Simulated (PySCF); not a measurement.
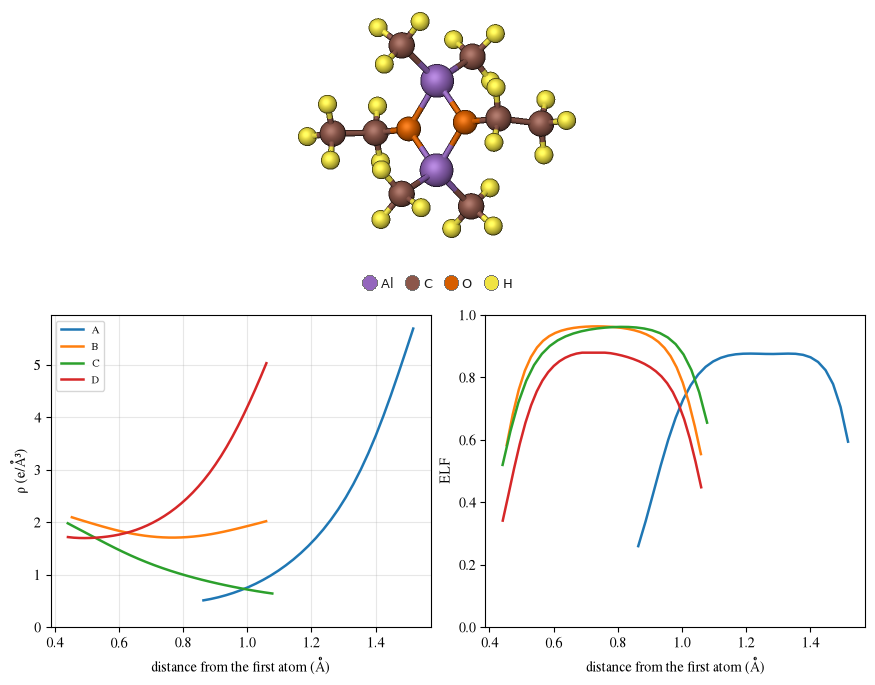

The picture shows: C$_{8}$H$_{22}$Al$_{2}$O$_{2}$ ((Me2Al-mu-OEt)2). Total electron density and electron localisation function along straight lines between neighbouring atoms. The curves leave out the atomic cores. The structure is drawn too.

Geometry: PBE0-D3(BJ)/def2-SVP.

Theory: PySCF, PBE0/pcSseg-1 Al:pcSseg-2, SCF density, gas phase, non-relativistic.

```tsv
atom	x (Å)	y (Å)	z (Å)
Al	-0.6345	1.2756	-0.2924
C	-0.5298	2.0086	-2.1078
C	-1.5832	2.2113	1.1458
O	0.9981	0.5909	0.3054
C	2.1890	1.2582	0.6730
C	3.1382	1.3909	-0.4975
Al	0.6083	-1.2355	0.2844
C	0.5172	-1.9449	2.1106
C	1.5390	-2.1999	-1.1467
O	-1.0234	-0.5528	-0.3211
C	-2.2125	-1.2200	-0.6925
C	-3.0827	-1.5213	0.5079
H	-0.0579	3.0065	-2.1221
H	0.0530	1.3587	-2.7812
H	-1.5285	2.1364	-2.5604
H	-1.1802	3.2224	1.3280
H	-1.5302	1.6608	2.0999
H	-2.6520	2.3467	0.9041
H	1.9257	2.2519	1.0750
H	2.6633	0.7025	1.5005
H	2.6698	1.9573	-1.3166
H	3.4199	0.4011	-0.8875
H	4.0569	1.9161	-0.1946
H	0.1461	-2.9839	2.1380
H	-0.1441	-1.3414	2.7547
H	1.5105	-1.9596	2.5918
H	1.0740	-3.1794	-1.3537
H	1.5414	-1.6333	-2.0928
H	2.5911	-2.4099	-0.8867
H	-1.9449	-2.1492	-1.2251
H	-2.7565	-0.5907	-1.4182
H	-4.0008	-2.0435	0.1980
H	-2.5489	-2.1592	1.2284
H	-3.3691	-0.5927	1.0244
```

**Which curve belongs to which contact (Al–O, C–Al, C–C and C–O)? The first atom named is at distance zero.**

Curve A: Al–O (1.87 Å): ρ at the midpoint is about 0.61 e/Å³; the ELF peaks at about 0.90 in the valence shell of O, 0.7 Å from its nucleus, and is about 0.50 at the midpoint. Curve B: C–C (1.51 Å): ρ at the midpoint is about 1.7 e/Å³; the ELF peaks at about 0.95 between the atoms (localised, covalent bonding). Curve C: C–Al (1.96 Å): ρ is about 0.74 e/Å³ halfway; the ELF peaks at about 0.95 between the atoms (a polar covalent bond). Curve D: C–O (1.41 Å): the density is about 2 e/Å³ at the midpoint, with its minimum of 1.7 e/Å³ about 0.5 Å from C; the ELF peaks at about 0.90 between the atoms; a polar covalent bond.

The PBE0/pcSseg-1 Al:pcSseg-2 NMR shielding run behind this (34 atoms in its input) took 74 s (wall time) on 2 threads of Intel Xeon 6975P-C, with a peak memory of 3.1 GiB. The host was shared with other jobs.
